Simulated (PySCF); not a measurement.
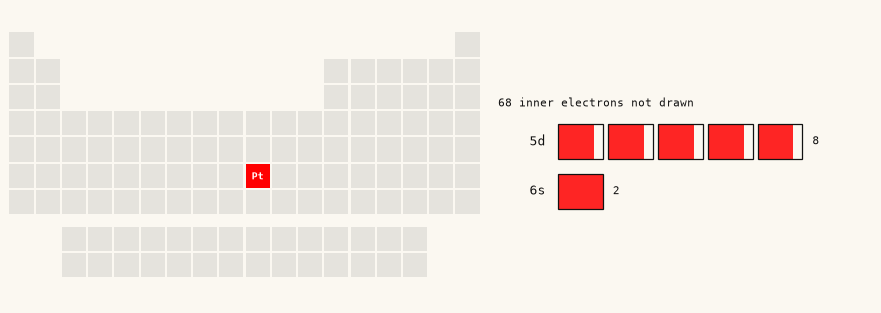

**Figure 1.** Left, the place of platinum in the periodic table; right, the outer shells of the nominal configuration: a box for each of the 2l + 1 orbitals, shaded by the share of the shell that is filled, with the electron count at the right.

Run report: Pt, atomic calculation

System: Pt, configuration 1s2 2s2 2p6 3s2 3p6 3d10 4s2 4p6 4d10 4f14 5s2 5p6 5d8 6s2, multiplicity 3.
Method: unrestricted BP86, def2-TZVPPD with ECP60, scalar-relativistic core potential (PySCF).

### Input file
```python
from pyscf import gto, scf, dft, mp, cc
mol = gto.M(atom="Pt 0 0 0", charge=0, spin=2, symmetry="D2h",
            basis="def2-TZVPPD",
            ecp="def2-TZVPPD")
mf = dft.UKS(mol, xc="B88,P86")
mf.irrep_nelec = {'Ag': (4, 2), 'B1g': (1, 1), 'B2g': (1, 1), 'B3g': (1, 1), 'B1u': (1, 1), 'B2u': (1, 1), 'B3u': (1, 1)}
mf.kernel()
```

The script is an equivalent of what the driver set up; the driver started from orbitals of its own, so the log can be shorter than this script's would be, and it computed the properties (radii, ⟨L²⟩, response) afterwards. It held the occupations shell by shell, which the script's counts by irreducible representation don't always enforce.

Hardware: 1 CPU thread, shared host.

### Log (extracts)
```
damping factor = 0
level_shift factor = 0
DIIS = <class 'pyscf.scf.diis.CDIIS'>
diis_start_cycle = 1
diis_space = 10
diis_damp = 0
SCF conv_tol = 1e-09
SCF conv_tol_grad = None
number electrons alpha = 10  beta = 8
XC functionals = B88,P86
    A. D. Becke.,  Phys. Rev. A 38, 3098 (1988)
    J. P. Perdew.,  Phys. Rev. B 33, 8822 (1986)
cycle= 1 E= -119.379328074182  delta_E= -0.0157  |g|= 0.0385  |ddm|= 0.61
cycle= 2 E= -119.378984570118  delta_E= 0.000344  |g|= 0.0492  |ddm|= 0.123
cycle= 3 E= -119.379914311773  delta_E= -0.00093  |g|= 0.000367  |ddm|= 0.0637
cycle= 4 E= -119.379914401403  delta_E= -8.96e-08  |g|= 0.000126  |ddm|= 0.00129
cycle= 5 E= -119.379914409167  delta_E= -7.76e-09  |g|= 6.31e-06  |ddm|= 0.000257
cycle= 6 E= -119.379914409187  delta_E= -1.99e-11  |g|= 6.98e-08  |ddm|= 1.18e-05
converged SCF energy = -119.379914409187  <S^2> = 2.0025604  2S+1 = 3.0017065
```

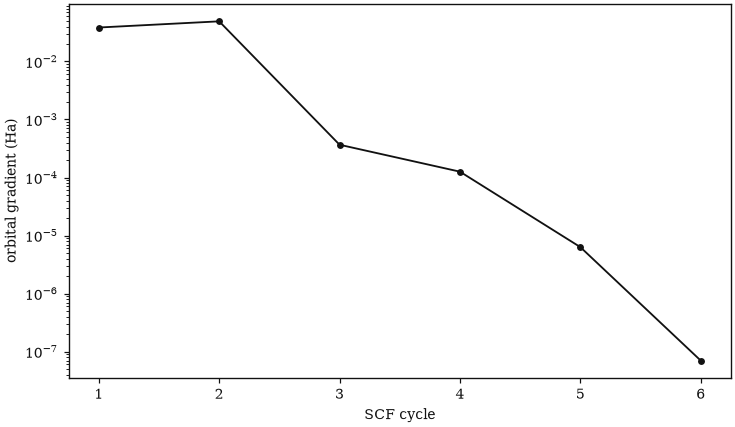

**Figure 2.** Convergence: orbital gradient against the SCF cycle. The residual falls almost steadily, with no more than small rises or pauses. It goes from 0.038 to 7.0×10⁻⁸ in 6 steps.

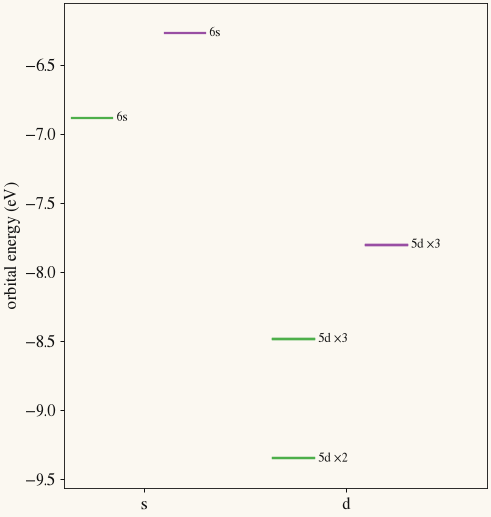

**Figure 3.** Orbital energies of the mean field, from the top down to −9.35 eV, by angular momentum, α spin at the left of each column and β at the right; ×n counts the orbitals under one label. Empty levels that the record names by l alone aren't drawn. The highest filled orbital is 6s β at −6.27 eV, the lowest empty one d β at −6.99 eV.

### Summary

- outcome: converged
- total energy (valence electrons, under a core potential): −119.379914 hartree
- ⟨S²⟩: 2.003
- ⟨L²⟩: 12.01
- SCF iterations: 6
- CPU time: 1 s (integrals apart)

### Notes

The driver held the occupations shell by shell, and empty d levels lie below the filled 6s. The script shown fixes the counts by irreducible representation only, so by itself it can fall to another configuration. This is not the ground configuration of the species.
